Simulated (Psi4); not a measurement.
# TPSSh/cc-pVDZ run of C2H7N (ethanamine)

What is the vertical ionisation energy of C2H7N (ethanamine) at TPSSh/cc-pVDZ? 

Program for the calculation: Psi4 1.11.

2 further runs of the same task are left out: 2 set aside as unsound or not needed.

### Step 1. The structure to begin with

The species is C2H7N (10 atoms), meant as a singlet with charge 0. SMILES: `CCN`. The shape is that of a PBE0-D4/def2-TZVP optimisation. This is one conformer, not always the lowest.

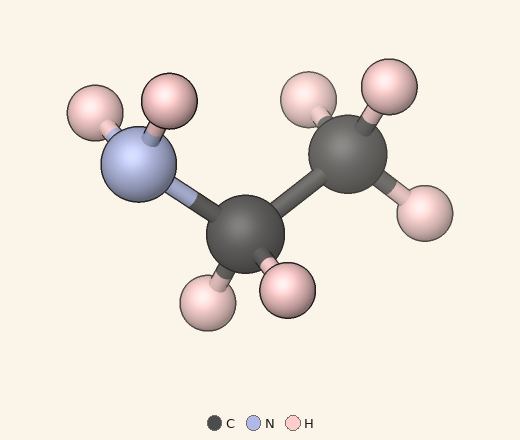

The structure, seen from a chosen angle (carbon dark grey, nitrogen light blue, hydrogen pink).

### Step 2. Energy and gradient at TPSSh/cc-pVDZ

The input, c2h7n.in:

```
memory 1600 mb

molecule molecule1 {
  0 1
  C
  C 1 1.521228
  N 2 1.453777 1 115.76792
  H 1 1.093979 2 111.48339 3 179.99521
  H 1 1.094086 4 107.80207 2 121.97228
  H 1 1.094058 4 107.8088 5 116.05127
  H 2 1.09472 3 107.74743 1 123.10853
  H 2 1.094747 7 105.83593 3 -115.05454
  H 3 1.013397 2 110.29871 7 -178.19033
  H 3 1.013255 9 106.51404 2 119.70509
  symmetry c1
}

set {
  basis cc-pVDZ
  puream true
  e_convergence 1e-09
  d_convergence 1e-08
  scf_type pk
  dft_radial_points 99
  dft_spherical_points 590
}

gradient('tpssh')
```

The run is started by

```
$ psi4 -n 1 c2h7n.in c2h7n.out
```

c2h7n.out:

```text
[...]
  Running in c1 symmetry.
[...]
  Nuclear repulsion =   83.057806333924390
[...]
  Multiplicity = 1
[...]
  Nalpha       = 13
  Nbeta        = 13
[...]
    Number of basis functions: 77
[...]
   @RKS iter   1:  -134.81856802147107   -1.57848e-01   1.09930e-02 ADIIS/DIIS
[...]
   @RKS iter  11:  -135.18507029822842   -3.97904e-13   1.02320e-09 DIIS
[...]
    Orbital Energies [Eh]
    ---------------------
    Doubly Occupied:
       1A    -14.230824     2A    -10.138523     3A    -10.110637
       4A     -0.853686     5A     -0.705423     6A     -0.586886
       7A     -0.472874     8A     -0.415875     9A     -0.389886
      10A     -0.383412    11A     -0.339465    12A     -0.318276
      13A     -0.208628
[...]
  @RKS Final Energy:  -135.18507029822842
   => Energetics <=
    Nuclear Repulsion Energy =             83.0578063339243897
    One-Electron Energy =                -345.4831428128484276
    Two-Electron Energy =                 145.7325500025474696
    DFT Exchange-Correlation Energy =     -18.4922838218518955
    Empirical Dispersion Energy =           0.0000000000000000
    VV10 Nonlocal Energy =                  0.0000000000000000
    Total Energy =                       -135.1850702982284247
[...]
 Multipole Moments:
 ------------------------------------------------------------------------------------
     Multipole            Electronic (a.u.)      Nuclear  (a.u.)        Total (a.u.)
 ------------------------------------------------------------------------------------
 L = 1.  Multiply by 2.5417464519 to convert [e a0] to [Debye]
 Dipole X            :         -0.0000981            0.0001532            0.0000551
 Dipole Y            :         -0.7347812            0.6218665           -0.1129147
 Dipole Z            :          1.6247164           -2.0566907           -0.4319743
 Magnitude           :                                                    0.4464880
[...]
  -Total Gradient:
     Atom            X                  Y                   Z
    ------   -----------------  -----------------  -----------------
       1        0.000019935127    -0.000983149051     0.000041408781
       2       -0.000010016895     0.001086543275     0.001512590164
       3       -0.000104324994    -0.004416547765    -0.013550816884
       4       -0.000005563091    -0.006144073622     0.002812920936
       5        0.005309438338     0.003126656935     0.002466898327
       6       -0.005324215160     0.003128557757     0.002476705772
       7        0.005161494066    -0.002945058893    -0.002188194872
       8       -0.005146289668    -0.002934081644    -0.002184488108
       9       -0.006350720243     0.005010488564     0.004286352878
      10        0.006450262127     0.005072326572     0.004325049484
[...]
```

It took 39 s on 1 thread of AMD EPYC 9R45 (Zen 5), shared host; peak memory 1.1 GiB.

### Step 3. The doublet cation: the energy at UTPSSh/cc-pVDZ

The input, input.inp:

```
memory 1600 MB

molecule {
  1 2
  C     -1.48532473     0.93163498    -0.98473628
  C      0.14947734    -1.23342424    -0.03401507
  N      2.26162423    -0.51948571     1.57111830
  H     -3.02998687     0.24736515    -2.17620861
  H     -0.36811865     2.26502573    -2.10213134
  H     -2.31869395     1.97570866     0.59318503
  H      0.90876929    -2.28940320    -1.64273892
  H     -1.01912930    -2.57531876     1.02120800
  H      1.63310132     0.41762947     3.11842605
  H      3.42550655     0.68370291     0.64156202
  units bohr
  symmetry c1
  no_reorient
  no_com
}

set globals {
  basis                cc-pVDZ
  reference            uks
  puream               true
  e_convergence        1e-09
  d_convergence        1e-08
  scf_type             pk
  dft_radial_points    99
  dft_spherical_points 590
  maxiter              200
}

energy_value, wavefunction = energy('tpssh', return_wfn=True)
oeprop(wavefunction, 'LOWDIN_CHARGES', 'MULLIKEN_CHARGES', 'MAYER_INDICES')
```

The run is started by

```
$ psi4 input.inp input.out -n 1
```

input.out, cut to the lines that bear on the results:

```text
[...]
  Running in c1 symmetry.
[...]
  Nuclear repulsion =   83.057808106978541
[...]
  Multiplicity = 2
[...]
  Nalpha       = 13
  Nbeta        = 12
[...]
    Number of basis functions: 77
[...]
   @UKS iter   1:  -134.65707164699344    3.64834e-03   7.87290e-03 DIIS/ADIIS
[...]
   @UKS iter  13:  -134.85319903454001   -2.01794e-12   5.30525e-09 DIIS
[...]
   @S^2 Observed:                7.538134335E-01
[...]
  @UKS Final Energy:  -134.85319903454001
   => Energetics <=
    Nuclear Repulsion Energy =             83.0578081069785412
    One-Electron Energy =                -338.2191589955810969
    Two-Electron Energy =                 138.4955694099442383
    DFT Exchange-Correlation Energy =     -18.1874175558816766
    Empirical Dispersion Energy =           0.0000000000000000
    VV10 Nonlocal Energy =                  0.0000000000000000
    Total Energy =                       -134.8531990345399834
[...]
 Multipole Moments:
 ------------------------------------------------------------------------------------
     Multipole            Electronic (a.u.)      Nuclear  (a.u.)        Total (a.u.)
 ------------------------------------------------------------------------------------
 L = 1.  Multiply by 2.5417464519 to convert [e a0] to [Debye]
 Dipole X            :         -6.1484199            7.0477337            0.8993137
 Dipole Y            :          4.7539971           -4.7224256            0.0315715
 Dipole Z            :         -3.6941047            4.3386222            0.6445176
 Magnitude           :                                                    1.1068716
[...]
  Mulliken Charges: (a.u.)
   Center  Symbol    Alpha    Beta     Spin     Total
       1     C     3.09937  2.97420  0.12518 -0.07357
       2     C     3.02730  3.02114  0.00615 -0.04844
       3     N     3.84054  3.01237  0.82817  0.14708
       4     H     0.44521  0.41851  0.02670  0.13628
       5     H     0.45078  0.45325 -0.00247  0.09597
       6     H     0.45078  0.45325 -0.00246  0.09597
       7     H     0.44214  0.42539  0.01675  0.13248
       8     H     0.44213  0.42540  0.01673  0.13248
       9     H     0.40086  0.40823 -0.00737  0.19091
      10     H     0.40090  0.40826 -0.00737  0.19084
[...]
```

It took 66 s on 1 thread of AMD EPYC 9R45 (Zen 5), shared host; peak memory 1.1 GiB.

### Step 4. What came out

Level: TPSSh/cc-pVDZ.

```
                                          quantity          value
                       singlet C2H7N: total energy  -135.18507 Eh
                      singlet C2H7N: dipole moment         1.13 D
                        singlet C2H7N: HOMO energy       -5.68 eV
                        singlet C2H7N: LUMO energy        1.66 eV
                      singlet C2H7N: HOMO–LUMO gap        7.34 eV
           singlet C2H7N: largest force on an atom     0.733 eV/Å
                      doublet cation: total energy  -134.85320 Eh
doublet cation: HOMO energy (highest over α and β)      -15.02 eV
 doublet cation: LUMO energy (lowest over α and β)      -12.21 eV
                              doublet cation: ⟨S²⟩          0.754
vertical ionisation energy (to the doublet cation)       9.031 eV
```

**Reading.** The vertical ionisation energy comes to 9.03 eV (871 kJ/mol). The largest force (singlet C2H7N) is 0.73 eV/Å: the shape isn't a stationary point for this species at this level. −ε(HOMO) before ionisation, 5.68 eV, is 3.35 eV below this ionisation energy.
